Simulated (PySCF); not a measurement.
**Excited-state calculation, with input and output: C$_{3}$H$_{5}$BrOSi**

The run: excited-state calculation of C$_{3}$H$_{5}$BrOSi. Method and program: TDDFT CAM-B3LYP/def2-SVPD, vertical, gas phase, core orbitals frozen in the response (PySCF 2.14.0).

The geometry comes from this level: GFN2-xTB. It belongs to a series of runs on one base structure; here: ring closed by a new C-Si bond.

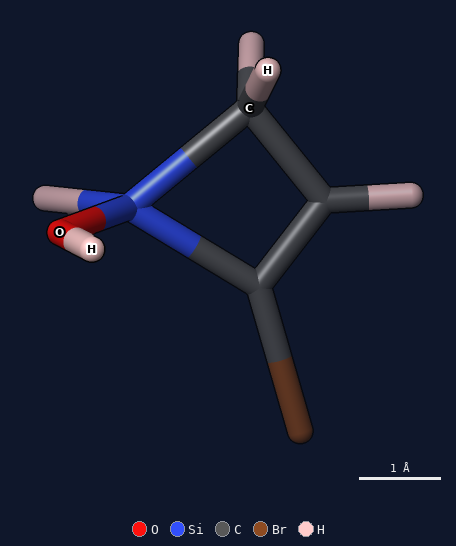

The structure (stick view, seen at a tilt).

Input file:
```
{"job": {"kind": "uv", "xc": "CAM-B3LYP", "basis": "def2-SVPD", "nstates": 8, "ntriplets": 3}, "charge": 0, "multiplicity": 1}
O      2.329521     0.181850    -0.065365
Si     0.854892    -0.038950    -0.692451
C     -0.452523    -1.121251     0.233650
C     -1.304797     0.109192     0.419314
C     -0.584557     1.081914    -0.140135
Br    -1.083811     2.922822    -0.266988
H      2.486431     0.419505     0.846034
H      1.135481    -0.238136    -2.097937
H     -0.150418    -1.568371     1.180823
H     -0.957032    -1.893724    -0.343645
H     -2.267761     0.147819     0.900736
```

The first line tells a small driver script what to run in PySCF; the rest is the geometry in Å.

Launch command:
```bash
OMP_NUM_THREADS=1 python <driver script> task.json out
```

The program's output:
```
coarse grid: 46824 points
cycle   1  E = -3055.6151812658  dE = -1.835e-01  |g| = 6.813e-01  |ddm| = 4.909e+00
cycle   2  E = -3055.5674258278  dE =  4.776e-02  |g| = 8.735e-01  |ddm| = 1.543e+00
cycle   3  E = -3055.7079576467  dE = -1.405e-01  |g| = 7.652e-02  |ddm| = 7.752e-01
cycle   4  E = -3055.7091376187  dE = -1.180e-03  |g| = 2.797e-02  |ddm| = 1.455e-01
cycle   5  E = -3055.7093276588  dE = -1.900e-04  |g| = 9.079e-03  |ddm| = 5.732e-02
cycle   6  E = -3055.7093523076  dE = -2.465e-05  |g| = 2.705e-03  |ddm| = 1.680e-02
cycle   7  E = -3055.7093541694  dE = -1.862e-06  |g| = 1.008e-03  |ddm| = 5.726e-03
final grid: 96696 points
cycle   8  E = -3055.7093513144  dE =  3.711e-08  |g| = 1.289e-03  |ddm| = 4.256e-03
cycle   9  E = -3055.7093509747  dE =  3.397e-07  |g| = 1.746e-03  |ddm| = 4.083e-03
cycle  10  E = -3055.7093517270  dE = -7.524e-07  |g| = 1.083e-04  |ddm| = 2.382e-03
cycle  11  E = -3055.7093517300  dE = -2.982e-09  |g| = 2.344e-05  |ddm| = 1.495e-04
cycle  12  E = -3055.7093517304  dE = -4.229e-10  |g| = 1.601e-05  |ddm| = 1.081e-04
```

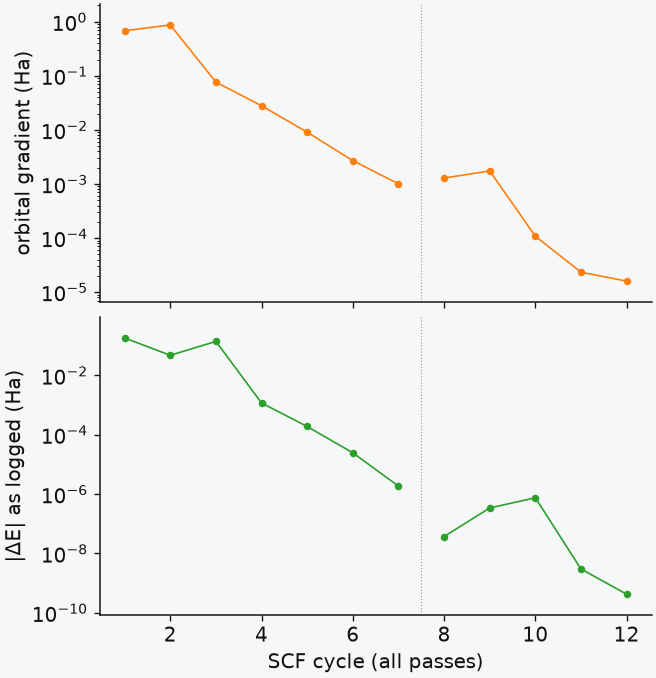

Convergence of the self-consistent field: orbital gradient and size of the energy change against the SCF cycle. The dotted line marks the change from a coarse to the final integration grid. The first 7 cycles use a coarse grid, the final grid takes over at cycle 8, and the field converges after 12 cycles in all.

```
converged SCF energy = -3055.7093517304

Static polarisability (au): isotropic 84.095, principal 64.345 83.574 104.367

Singlet excitations
state   eV       nm        f      main configurations
  1   5.8878    210.6   0.02325   H-1->L 0.53, H->L 0.26
  2   5.8981    210.2   0.02114   H->L+1 0.31, H->L 0.21, H-1->L 0.21
  3   5.9792    207.4   0.04955   H->L 0.41, H->L+2 0.32, H->L+1 0.10
  4   6.4222    193.1   0.03270   H-1->L+2 0.40, H-1->L+1 0.39
  5   6.7001    185.0   0.00169   H-2->L 0.84
  6   6.8390    181.3   0.01965   H->L+2 0.40, H->L+1 0.28, H->L+4 0.16
  7   7.0886    174.9   0.00391   H->L+3 0.65, H-3->L 0.15
  8   7.1833    172.6   0.00450   H-3->L 0.60, H->L+3 0.14

Triplet excitations (Tamm-Dancoff, eV): 4.0113 5.4307 5.5318
```

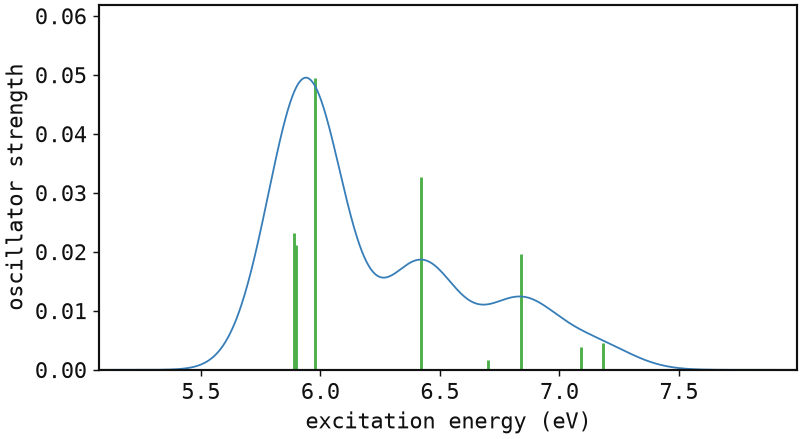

Computed excitations as sticks (degenerate states added up, dark ones marked on the axis), with a Gaussian envelope of 0.35 eV full width at half maximum, scaled to the tallest. Of the 8 states the lowest lies at 5.89 eV (f = 0.023); the strongest line is at 5.98 eV, or 207 nm (f = 0.050).

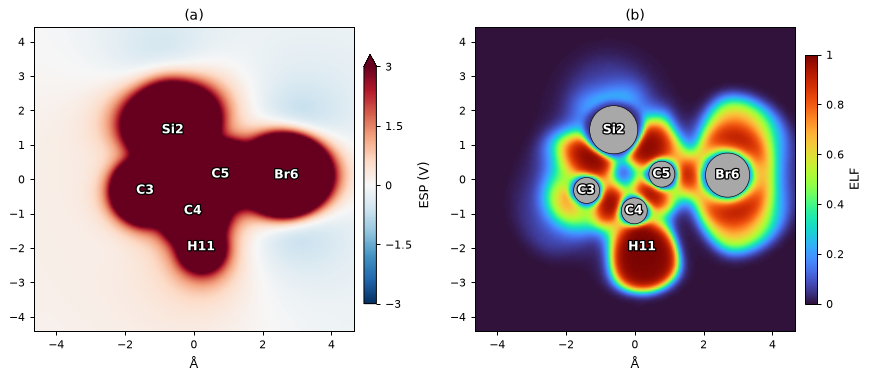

(a) molecular electrostatic potential; (b) ELF on the plane of atoms C4, C5 and Br6. Grey discs, where drawn, cover atomic cores. The section cuts through Si, C, Br and H sites. C–C (1.33 Å): the ELF peaks at about 0.90 between the atoms; a double or triple bond. C–Si (1.91 Å): the ELF peaks at about 0.95 between the atoms, which marks localised, shared-pair bonding. C–Br (1.91 Å): the ELF peaks at about 0.90 between the atoms, which marks localised, shared-pair bonding. C–C (1.51 Å): the ELF peaks at about 0.95 between the atoms, which marks localised, shared-pair bonding. C–H (1.08 Å): the ELF climbs to about 1 towards the hydrogen, as it does in any bond to H; a covalent bond by its length.

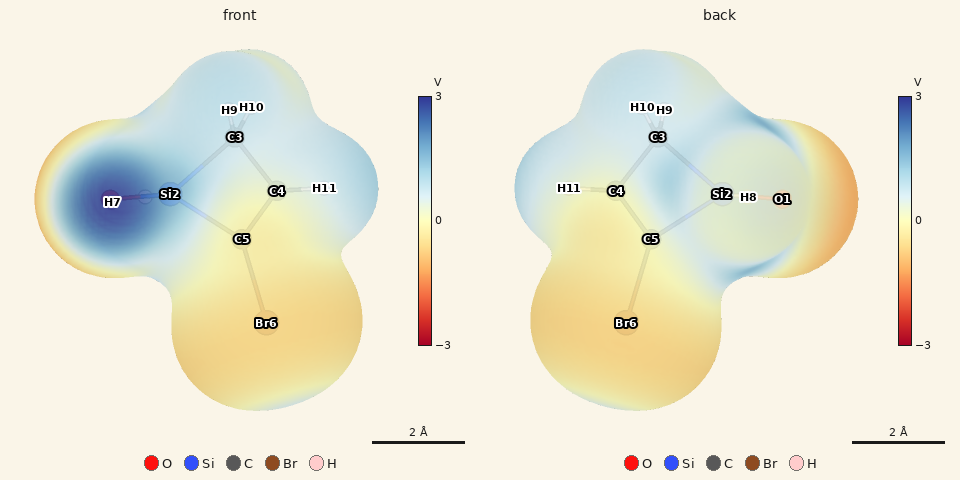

The electrostatic potential painted on the density surface at 0.002 e/bohr³, seen face on and from behind; red is negative and blue positive. A positive charge is drawn to the negative regions and a negative charge to the positive ones. Its dipole moment is 2.42 D.

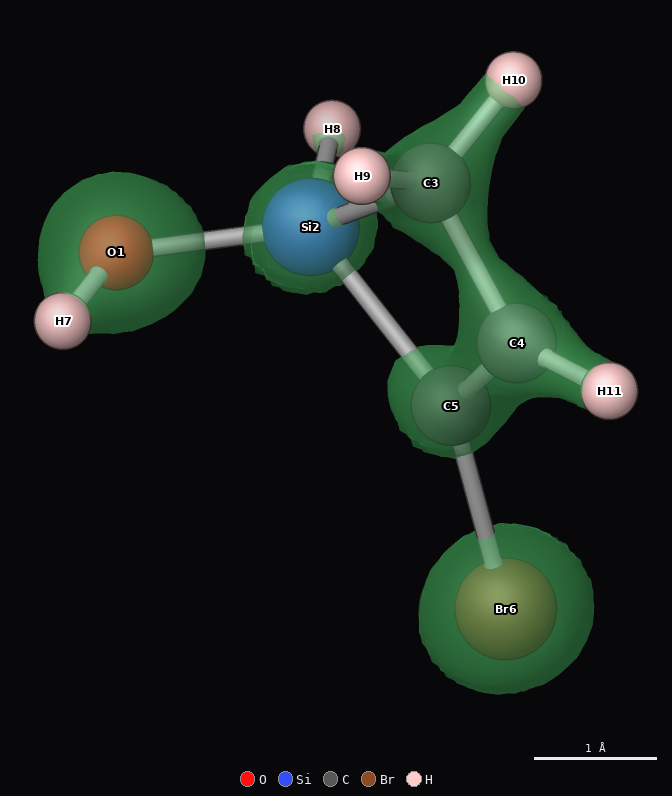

Isosurface of the electron density at 1.5 e/Å³ (green), seen at a tilt. At this value the surface falls into five separate pieces. It is pinched off along the Si–O (1.62 Å), C–Si (1.91 Å) and C–Br (1.91 Å) contacts. On the grid the lowest density along these lines, outside the cores, is 2.3 e/Å³ (C–C, 1.33 Å), 0.99 e/Å³ (Si–O, 1.62 Å), 0.71 e/Å³ (C–Si, 1.91 Å) and 1.1 e/Å³ (C–Br, 1.91 Å).

Summary:

| quantity | value |
| --- | --- |
| outcome | converged |
| total energy | −3055.709352 hartree |
| HOMO | −8.48 eV |
| LUMO | 0.31 eV |
| dipole moment | 2.42 D |
| mean polarisability | 84.09 a.u. |
| lowest singlet excitation | 5.89 eV |
| hardware | 1 CPU thread, shared host |
| wall time | 68 s |
| peak memory | 0.8 GiB |

Notes:

Spin–orbit coupling is left out, which matters for the heavy atoms.

Hardware used: one thread of Arm Neoverse N1. The machine was shared with other jobs.
